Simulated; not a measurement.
# Changing one interface of Au/MgO/Ag, part 5 of 6

The clean Au/MgO/Ag junction against two with a changed interface. The lower electrode is Au fcc(111), the upper one Ag fcc(111); the barrier is MgO rock salt(111) (O and Mg faces). In the first transport cell, after relaxation, the nearest pair of electrode and barrier is Au–O at 2.10 Å, along the normal, at the lower face and Ag–Mg at 2.68 Å, along the normal, at the upper one. Added layers are forced onto the same net, whatever their own spacing. All share a net of side 3.005 Å, which strains the lower electrode by +2.2 %, the upper one by +2.4 % and the barrier by +0.0 %, against typed lattice constants near PBE's. The first steps treat the bulk electrodes alone.

PBE DFT, plane waves, PAW files (the session's first sound run).

So far, transmission at the Fermi level (a spin, zone mean): step 5 (transmission over a wide range of energy, inserted clean, atomic planes in the …) 0.00171; step 6 (conductance on a fine mesh, inserted clean, atomic planes in the barrier 6) 0.00174.

## Step 8: The open system: T(E), inserted 2 monolayer of Li at the left face, gap between the electrodes 15.18 Å

This step: PBE DFT, plane waves, PAW files; ballistic transmission by layer matching between semi-infinite leads.

System of this step: Au/2 monolayer of Li/MgO/Ag. The cell holds 24 atoms: 8 Au, 2 Li, 3 O, 3 Mg and 8 Ag. Its edges and angles: a = 3.005 Å, b = 3.005 Å, c = 61.992 Å, α = 90.0°, β = 90.0°, γ = 120.0°. Regions: left electrode, 8 atoms (8 Au); barrier, 8 atoms (2 Li, 3 O and 3 Mg); right electrode, 8 atoms (8 Ag). Vacuum lies along c.

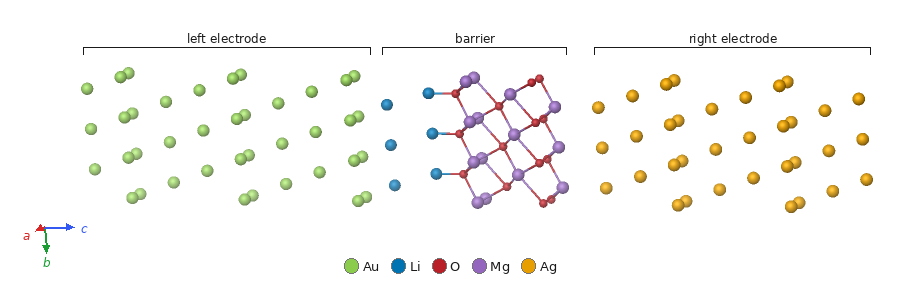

The cell of this step (gold green, lithium blue, oxygen red, magnesium purple, silver orange). 1×3×1 cells are drawn. Some periodic images of atoms are drawn too.

A wide window again for the changed junction, to set beside the clean one.

Input file input.yaml:

```yaml
crystal:
  lattice:
    - [3.005, 0.0, 0.0]
    - [-1.5025, 2.6024063384, 0.0]
    - [0.0, 0.0, 61.9924402498]
  atoms:
    - { symbol: Au, position: [0.66666667, 0.33333333, 0.1129169939] }
    - { symbol: Au, position: [0.0, 0.0, 0.1504793874] }
    - { symbol: Au, position: [0.33333333, 0.66666667, 0.1880417809] }
    - { symbol: Au, position: [0.66666667, 0.33333333, 0.2256041744] }
    - { symbol: Au, position: [0.0, 0.0, 0.2631665679] }
    - { symbol: Au, position: [0.33333333, 0.66666667, 0.3007289614] }
    - { symbol: Au, position: [0.66666667, 0.33333333, 0.3382913549] }
    - { symbol: Au, position: [0.0, 0.0, 0.3769914998] }
    - { symbol: Li, position: [0.33333333, 0.66666667, 0.4097925638] }
    - { symbol: Li, position: [0.66666667, 0.33333333, 0.4554348724] }
    - { symbol: O, position: [0.66666667, 0.33333333, 0.4825938233] }
    - { symbol: Mg, position: [0.0, 0.0, 0.4969608475] }
    - { symbol: O, position: [0.33333333, 0.66666667, 0.5223334407] }
    - { symbol: Mg, position: [0.66666667, 0.33333333, 0.5375212433] }
    - { symbol: O, position: [0.0, 0.0, 0.5628171963] }
    - { symbol: Mg, position: [0.33333333, 0.66666667, 0.5783097791] }
    - { symbol: Ag, position: [0.33333333, 0.66666667, 0.6219063469] }
    - { symbol: Ag, position: [0.66666667, 0.33333333, 0.6601530412] }
    - { symbol: Ag, position: [0.0, 0.0, 0.697974702] }
    - { symbol: Ag, position: [0.33333333, 0.66666667, 0.7357963628] }
    - { symbol: Ag, position: [0.66666667, 0.33333333, 0.7736180236] }
    - { symbol: Ag, position: [0.0, 0.0, 0.8114396844] }
    - { symbol: Ag, position: [0.33333333, 0.66666667, 0.8492613452] }
    - { symbol: Ag, position: [0.66666667, 0.33333333, 0.8870830061] }
kpoints:
  mp_grid: { grid: [12, 12, 1] }
scf:
  occupations: { method: fermi_dirac, width: 0.1 }
  max_iter: 150
hamiltonian:
  xc: pbe
output:
  transmission:
    kmesh: [18, 18]
    e_range: [-3, 3]
    de: 0.1
    leads: [[3, 4], [20, 21]]
  dos: { projected: true, e_range: [-6, 5], de: 0.05 }
  write_potential: true
  write_density: true
  volumetric_format: npy
  elf: true
```

Launch:

```sh
$ dft run input.yaml --threads 4 --pin off --max-ram 12288MiB --backend cpu --events-out ev --progress --plain --runs-dir out
```

Numbers of over 12 decimals in the logs are rounded to 6 here.

What it wrote:

```text
[...]
Crystal: 24 atoms, lattice volume = 484.795 Å³
Basis set: ecut = 420 eV, 9147 PW (Γ)
Bands: 215, of which v1, the nominal top of the filled ones, is band 179 counted from 1 (178 counted from 0)
Symmetry: 6 space group operations
[...]
k-points: 19 of 144 (time reversal used)
[...]
SCF iter   1: F=—  HF=-173809.997657 eV  |F-HF|=—  |Δ(HF+E_count)|=         —  Δρ=1.13e-2  dr2=2.75e2  ethr=1.77e-3  ⟨swp⟩=5.8  Hψ=15132  notcnv=0  defer=273
[...]
SCF iter  13: F=-173808.788566 eV  HF=-173808.788566 eV  |F-HF|=3.09e-9  |Δ(HF+E_count)|=   3.20e-8  Δρ=1.91e-6  dr2=2.00e-8  ethr=2.79e-11  ⟨swp⟩=12.4  Hψ=19311  notcnv=0
SCF 1 converged in 13 iterations: F = -173808.788566 eV  dr2 = 2.00e-8
[...]
transmission: 220 of 2183 steps passed
transmission: 440 of 2183 steps passed
[...]
transmission: 2183 of 2183 steps passed
[...]
SCF converged after 13 iterations
Free energy (F): -173808.788566 eV
[...]
Internal energy: -173808.610712 eV  (E = F + TS)
E sigma→0 (E₀):  -173808.699639 eV
Entropy (-TS):   -0.177854 eV (-7.411 meV/atom)
Fermi energy:    10.673689 eV
[...]
--- Band table (eV; the first three rows and the last of 19) ---
  k-point 0: bands = [... 175 lower, 8.6339, 8.6339, 8.8333, 8.8333, 8.8678, 9.0870, 9.0870, 9.1453, ... 32 higher]
  k-point 1: bands = [... 175 lower, 8.6467, 8.6979, 8.8456, 8.8473, 9.0436, 9.0731, 9.2701, 9.5293, ... 32 higher]
  k-point 2: bands = [... 175 lower, 8.7634, 8.8835, 8.9283, 8.9571, 9.1232, 9.5067, 9.7695, 9.9865, ... 32 higher]
  k-point 18: bands = [... 175 lower, 13.2506, 13.2568, 13.3023, 13.3695, 13.4662, 13.4819, 13.5087, 13.5630, ... 32 higher]
--- Transmission ---
  basis      : 61 plane waves across, 59 finite elements along
  points     : 37, standing for a mesh of 18 x 18
[...]
channels       : 8.240741e-1 a spin
[...]
slowest decay  : 0.0754 /Å at (0.0000, 0.0000)
[...]
channels       : 8.271605e-1 a spin
[...]
slowest decay  : 0.2477 /Å at (0.4444, 0.1111)
  junction   : crystal 0 to crystal 1, 14.45 to 46.09 Å
    transmission   : 1.129061e-4 a spin
[...]
```

It took 2.9 min on 4 threads of Arm Neoverse V2, shared host; peak memory 3.6 GiB.

This step gave:

```
free energy                                         : -173808.7886 eV
Fermi energy                                        : 10.67 eV
transmission at the Fermi level (a spin, zone mean) : 1.13e-4
channels of the lower lead                          : 0.8241
channels of the upper lead                          : 0.8272
potential step in the lower lead                    : 45.5 meV
potential step in the upper lead                    : 23.6 meV
```

One spin. The transmission, zone mean by energy, zero at the Fermi level:

```
energy (eV)  transmission, zone mean
    -3.0000                  0.00125
    -2.8000                  0.00133
    -2.5000                  0.00541
    -2.3000                   0.0242
    -2.0000                   0.0455
    -1.8000                   0.0427
    -1.6000                   0.0416
    -1.5000                   0.0411
    -1.3000                   0.0255
    -1.2000                   0.0487
    -1.0000                   0.0228
    -0.8000                   0.0224
    -0.5000                  0.00602
    -0.3000                  0.00186
     0.0000                   1.1e-4
     0.2000                   6.9e-5
     0.5000                   5.8e-5
     0.7000                   4.7e-5
     1.0000                   4.2e-5
     1.2000                   5.2e-5
     1.5000                   5.2e-5
     1.7000                   6.6e-5
     2.0000                   7.9e-5
     2.2000                   1.7e-4
     2.5000                   2.5e-4
     2.7000                   2.8e-4
     3.0000                   1.4e-4
```

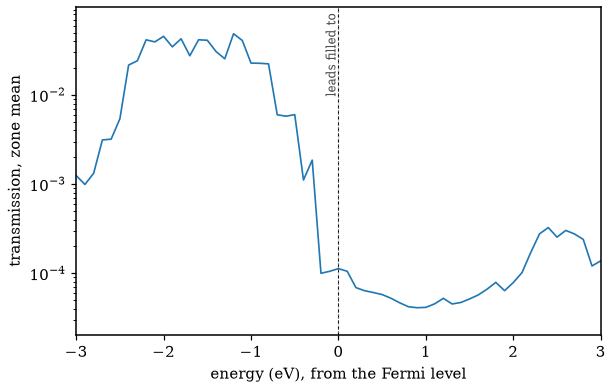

Transmission, zone mean, plotted against energy.

One spin. Open channels, zone mean against energy, zero at the Fermi level:

```
energy (eV)  lower lead  upper lead
     -3.000        1.97        2.09
     -2.500        1.78       0.392
     -2.000        2.15       0.522
     -1.500       0.577       0.614
     -1.000       0.670       0.670
     -0.500       0.827       0.781
      0.000       0.824       0.827
      0.500       0.917       0.917
      1.000       0.880       0.880
      1.500       0.944       0.880
      2.000       0.852       0.870
      2.500       0.870       0.759
      3.000        1.01       0.667
```

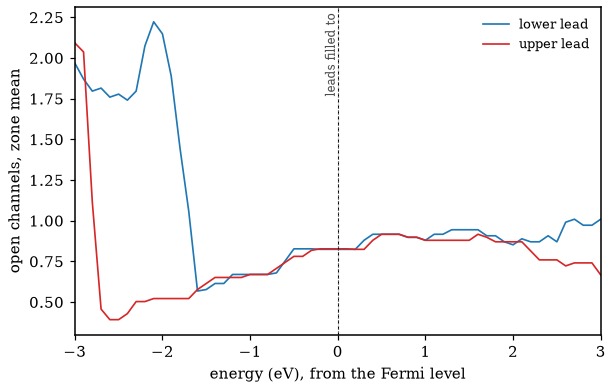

Open channels, zone mean, plotted against energy.

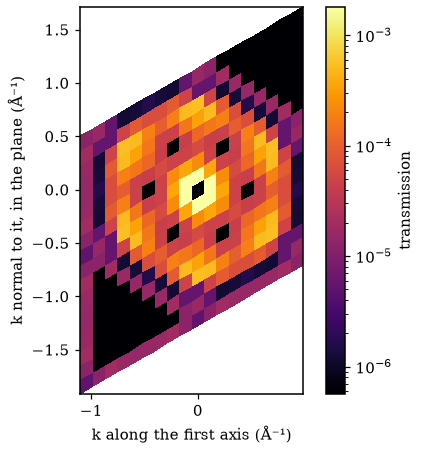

Transmission over k1 and k2. At 0.0000 eV from the Fermi level; zeros and values more than six decades under the largest are shown at that floor.

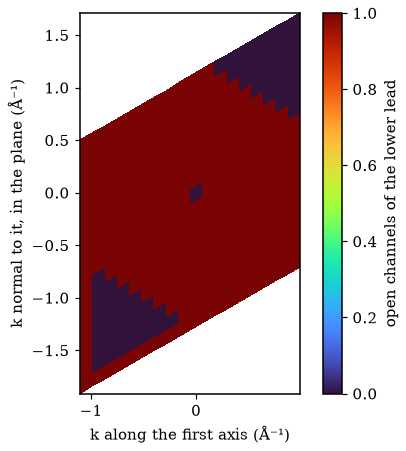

Open channels of the lower lead over k1 and k2. At 0.0000 eV from the Fermi level.

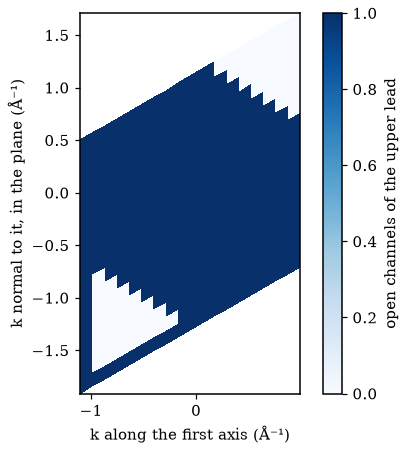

Open channels of the upper lead over k1 and k2. At 0.0000 eV from the Fermi level.

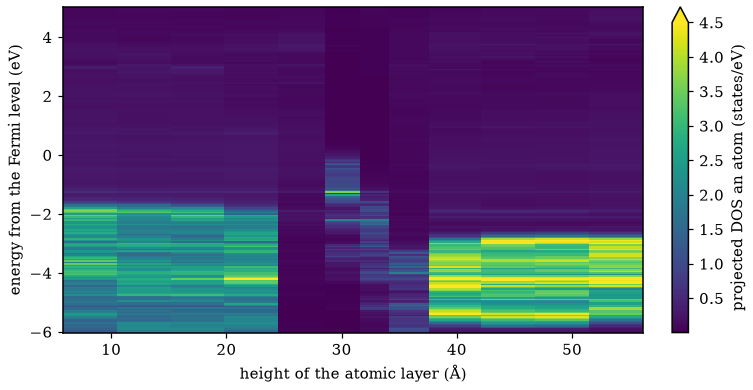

Projected DOS an atom over height of the atomic layer and energy from the Fermi level. Layers: Au Au Au Au Au Au Au Au Li Li O Mg O Mg O Mg Ag Ag Ag Ag Ag Ag Ag Ag; projections on atoms miss part of the total, and the computed bands can run out at the top of the range; a column is the mean of 2 neighbouring layers, the last of those left over.

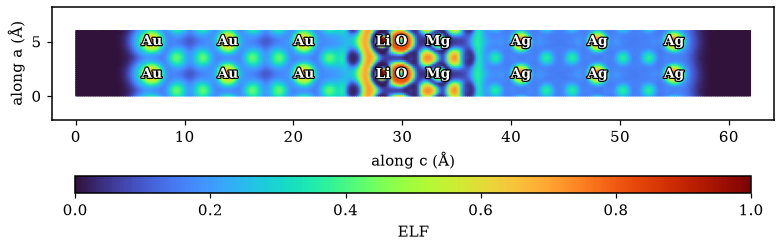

ELF in the ca plane at fractional y = 0.333, with atoms of Au and Li and O and Mg and Ag within 0.2 Å of it. It is the smooth field of the valence electrons, not physical close to the nuclei.

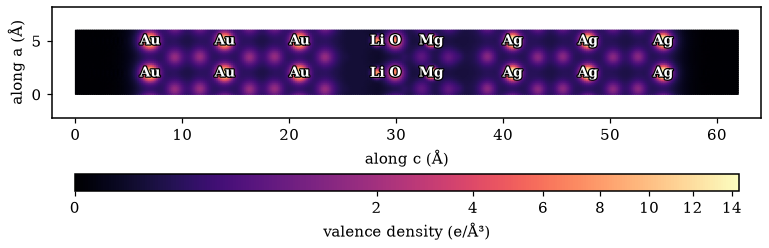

Valence density in the ca plane at fractional y = 0.333, with atoms of Au and Li and O and Mg and Ag within 0.2 Å of it. It is the smooth field of the valence electrons, not physical close to the nuclei. The colour scale is stretched toward low values.

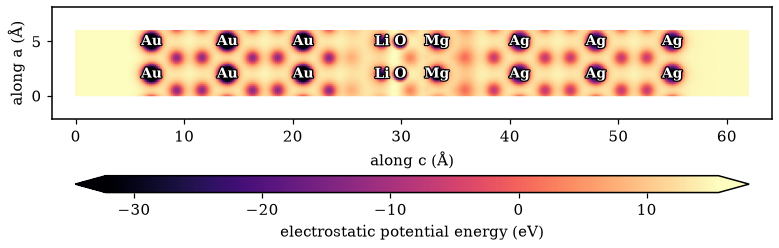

Electrostatic potential energy in the ca plane at fractional y = 0.333, with atoms of Au and Li and O and Mg and Ag within 0.2 Å of it. With pseudopotentials it is smooth inside the atoms' cores, unlike the true potential.

At the Fermi level the transmission is 1.1e-4, as a zone mean for one spin on this coarse mesh. In the worse lead the potential repeats within 46 meV, which the program flags as too much for a lead, so G carries that doubt.

## Step 9: Conductance on a fine mesh, inserted 2 monolayer of Li at the left face, gap between the electrodes 15.18 Å

The conductance of the changed junction, on the mesh and energies of the first conductance run.

Edit input.yaml of step 8 so:

```diff
@@ -39,10 +39,5 @@
   transmission:
-    kmesh: [18, 18]
-    e_range: [-3, 3]
-    de: 0.1
+    kmesh: [36, 36]
+    e_range: [-0.26, 0.27]
+    de: 0.0375
     leads: [[3, 4], [20, 21]]
-  dos: { projected: true, e_range: [-6, 5], de: 0.05 }
-  write_potential: true
-  write_density: true
-  volumetric_format: npy
-  elf: true
```

What it wrote:

```text
[...]
Crystal: 24 atoms, lattice volume = 484.795 Å³
Basis set: ecut = 420 eV, 9147 PW (Γ)
Bands: 215, of which v1, the nominal top of the filled ones, is band 179 counted from 1 (178 counted from 0)
Symmetry: 6 space group operations
[...]
k-points: 19 of 144 (time reversal used)
[...]
SCF iter   1: F=—  HF=-173809.997657 eV  |F-HF|=—  |Δ(HF+E_count)|=         —  Δρ=1.13e-2  dr2=2.75e2  ethr=1.77e-3  ⟨swp⟩=5.8  Hψ=15132  notcnv=0  defer=273
[...]
SCF iter  13: F=-173808.788566 eV  HF=-173808.788566 eV  |F-HF|=3.09e-9  |Δ(HF+E_count)|=   3.20e-8  Δρ=1.91e-6  dr2=2.00e-8  ethr=2.79e-11  ⟨swp⟩=12.4  Hψ=19311  notcnv=0
SCF 1 converged in 13 iterations: F = -173808.788566 eV  dr2 = 2.00e-8
[...]
transmission: 610 of 6096 steps passed
transmission: 1222 of 6096 steps passed
[...]
transmission: 6096 of 6096 steps passed
SCF converged after 13 iterations
Free energy (F): -173808.788566 eV
[...]
Internal energy: -173808.610712 eV  (E = F + TS)
E sigma→0 (E₀):  -173808.699639 eV
Entropy (-TS):   -0.177854 eV (-7.411 meV/atom)
Fermi energy:    10.673689 eV
[...]
--- Band table (eV; the first three rows and the last of 19) ---
  k-point 0: bands = [... 175 lower, 8.6339, 8.6339, 8.8333, 8.8333, 8.8678, 9.0870, 9.0870, 9.1453, ... 32 higher]
  k-point 1: bands = [... 175 lower, 8.6467, 8.6979, 8.8456, 8.8473, 9.0436, 9.0731, 9.2701, 9.5293, ... 32 higher]
  k-point 2: bands = [... 175 lower, 8.7634, 8.8835, 8.9283, 8.9571, 9.1232, 9.5067, 9.7695, 9.9865, ... 32 higher]
  k-point 18: bands = [... 175 lower, 13.2506, 13.2568, 13.3023, 13.3695, 13.4662, 13.4819, 13.5087, 13.5630, ... 32 higher]
--- Transmission ---
  basis      : 61 plane waves across, 48 finite elements along
  points     : 127, standing for a mesh of 36 x 36
[...]
filled         : 23.0 meV under the level at which it is neutral
    channels       : 8.541667e-1 a spin
[...]
slowest decay  : 0.0579 /Å at (0.0278, 0.0000)
[...]
filled         : 64.9 meV under the level at which it is neutral
    channels       : 8.595679e-1 a spin
[...]
slowest decay  : 0.2470 /Å at (0.4444, 0.1111)
  junction   : crystal 0 to crystal 1, 14.45 to 46.09 Å
    transmission   : 1.081564e-4 a spin
[...]
```

The job ended after 2.7 min (4 threads; peak memory 3.1 GiB; 10 min of CPU time).

This step gave:

| Item | Value |
| --- | --- |
| transmission at the Fermi level (a spin, zone mean) | 1.08e-4 |
| channels of the lower lead | 0.8542 |
| channels of the upper lead | 0.8596 |
| ballistic conductance of the upper lead | 8.43e14 S/m² |

One spin. The transmission, zone mean by energy, zero at the Fermi level:

```
energy (eV)  transmission, zone mean
     -0.260                  0.00186
     -0.223                   3.7e-4
     -0.185                  0.00148
     -0.147                   9.6e-5
     -0.110                   1.0e-4
     -0.072                   1.1e-4
     -0.035                   1.1e-4
      0.003                   1.1e-4
      0.040                   1.0e-4
      0.077                   9.4e-5
      0.115                   9.1e-5
      0.152                   8.2e-5
      0.190                   8.0e-5
      0.228                   7.7e-5
      0.265                   7.4e-5
```

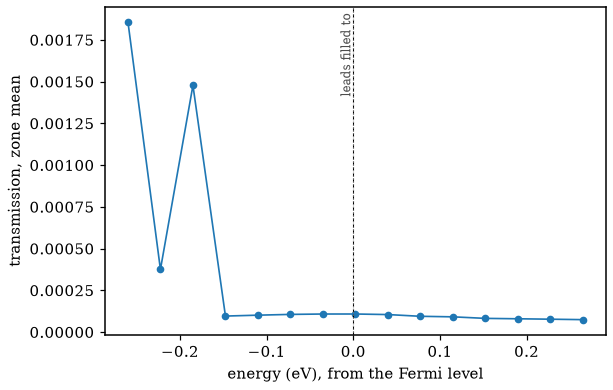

Transmission, zone mean, plotted against energy.

One spin. Table of open channels, zone mean by energy, zero at the Fermi level:

```
energy (eV)  lower lead  upper lead
     -0.260       0.794       0.790
     -0.223       0.794       0.799
     -0.185       0.822       0.809
     -0.147       0.840       0.818
     -0.110       0.845       0.832
     -0.072       0.854       0.832
     -0.035       0.854       0.841
      0.003       0.854       0.860
      0.040       0.854       0.860
      0.077       0.850       0.860
      0.115       0.850       0.860
      0.152       0.845       0.860
      0.190       0.859       0.859
      0.228       0.868       0.854
      0.265       0.873       0.854
```

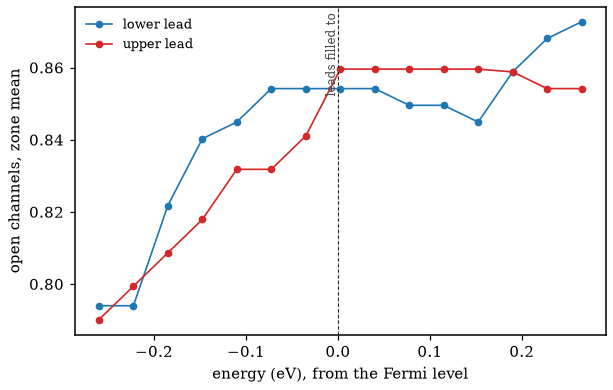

Open channels, zone mean, plotted against energy.

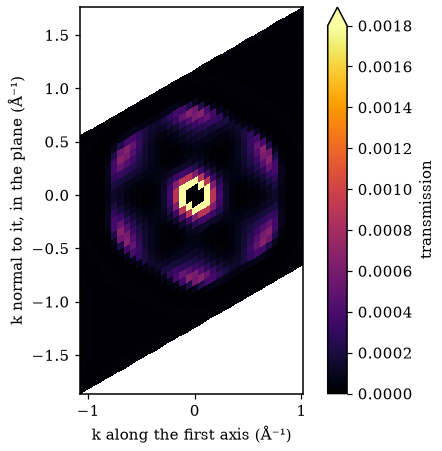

Transmission over k1 and k2. At 0.0025 eV from the Fermi level.

The program gives no conductance here: it finds the energies too few or too far apart for a thermal average of this T(E). In the worse lead the potential repeats within 46 meV, which the program flags as too much for a lead, so G carries that doubt.

(Continued in part 6 of 6.)

[Logs are printed without paths, hosts, clocks, repeated set-up lines and the standing remarks that a program may print on its own settings, such as how far it seeks lower states.]

[Hosts, paths, dates, database ids (printed as entryN), source tags and the programs' standing remarks are cut or masked in the printed files.]
